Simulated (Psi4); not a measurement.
**MP2/def2-QZVPPD (density fitting, core potential, density fitting for correlation, sweep point 7) run of ClRb (RbCl)**

What is the energy change on altering one bond length of ClRb (RbCl) at MP2/def2-QZVPPD (density fitting, core potential, density fitting for correlation, sweep point 7)? 

The results are computed with Psi4 1.11.

### 1 Starting point

The species is ClRb (2 atoms), typed as a singlet with charge 0. As SMILES, `[Cl][Rb]`. Geometry: relaxed at PBE0-D4/def2-TZVP.

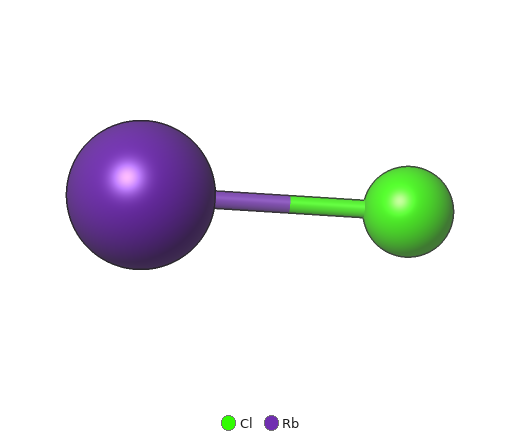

Viewed from a chosen angle; chlorine green, rubidium purple.

### 2 A single-point energy at MP2/def2-QZVPPD (density fitting, core potential, density fitting for correlation, sweep point 7)

The input, job.dat:

```
memory 1600 MB

molecule {
  0 1
  Cl     0.000000     0.000000    -0.064480
  Rb     0.000000     0.000000     2.779300
  symmetry c1
}

set puream true
set scf_type df
set num_frozen_docc 5

result, w = energy('mp2/def2-QZVPPD', return_wfn=True)
print_variables()
```

The run is started by

```
$ psi4 -n 1 job.dat job.out
```

job.out, shortened:

```text
[...]
    !!!  WARNING: ECP capability is in beta. Please check occupations closely.  !!!
[...]
  Running in c1 symmetry.
[...]
  Nuclear repulsion =   28.470596611731573
[...]
  Multiplicity = 1
[...]
  Nalpha       = 13
  Nbeta        = 13
[...]
    Number of basis functions: 142
[...]
   @DF-RHF iter   2:  -483.40283173486750   -4.88052e-02   1.01258e-03 ADIIS/DIIS
[...]
   @DF-RHF iter  10:  -483.40922290626673   -8.41283e-12   3.19222e-09 DIIS
[...]
```

Run time: 4.8 s. Hardware: 1 thread of AMD EPYC 7R43 (Zen 3), shared host; peak memory 0.3 GiB.

### 3 The distorted shape, same level

The input, calc.inp:

```
memory 1600 mb

molecule {
  0 1
  Cl     0.000000     0.000000    -0.633200
  Rb     0.000000     0.000000     2.779300
  symmetry c1
}

set basis def2-QZVPPD
set puream true
set scf_type df
set num_frozen_docc 5

energy_value, wavefunction = energy('mp2', return_wfn=True)
```

The run is started by

```
$ psi4 -n 1 calc.inp calc.out
```

calc.out, shortened:

```text
[...]
    !!!  WARNING: ECP capability is in beta. Please check occupations closely.  !!!
[...]
  Running in c1 symmetry.
[...]
  Nuclear repulsion =   23.725747467402197
[...]
  Multiplicity = 1
[...]
  Nalpha       = 13
  Nbeta        = 13
[...]
    Number of basis functions: 142
[...]
   @DF-RHF iter   2:  -483.39039606904907   -5.05643e-02   1.09598e-03 ADIIS/DIIS
[...]
   @DF-RHF iter  10:  -483.39783621721438   -1.66551e-11   4.40319e-09 DIIS
[...]
```

Wall time 4.8 s (1 thread of AMD EPYC 7R43 (Zen 3), shared host); peak memory 0.3 GiB.

### 4 Outcome

At MP2/def2-QZVPPD (density fitting, core potential, density fitting for correlation, sweep point 7), 5 core orbitals frozen:

| quantity | value |
| --- | --- |
| first shape: total energy | -483.79089 Eh |
| first shape: HOMO energy (Hartree–Fock orbitals) | -8.97 eV |
| first shape: LUMO energy (Hartree–Fock orbitals) | -0.34 eV |
| first shape: HOMO–LUMO gap (Hartree–Fock orbitals) | 8.63 eV |
| first shape: correlation energy (5 core orbitals frozen) | -381.7 mEh |
| distorted shape: total energy | -483.77574 Eh |
| distorted shape: HOMO energy (Hartree–Fock orbitals) | -8.33 eV |
| distorted shape: LUMO energy (Hartree–Fock orbitals) | -0.61 eV |
| distorted shape: HOMO–LUMO gap (Hartree–Fock orbitals) | 7.72 eV |
| distorted shape: correlation energy (5 core orbitals frozen) | -377.9 mEh |
| energy change with the Cl1–Rb2 bond stretched from 2.844 to 3.413 Å | 0.412 eV |

What this shows: With the Cl1–Rb2 bond stretched from 2.844 to 3.413 Å the energy rises by 0.41 eV (39.8 kJ/mol). The first shape isn't relaxed at this level, so the change isn't measured from a minimum.
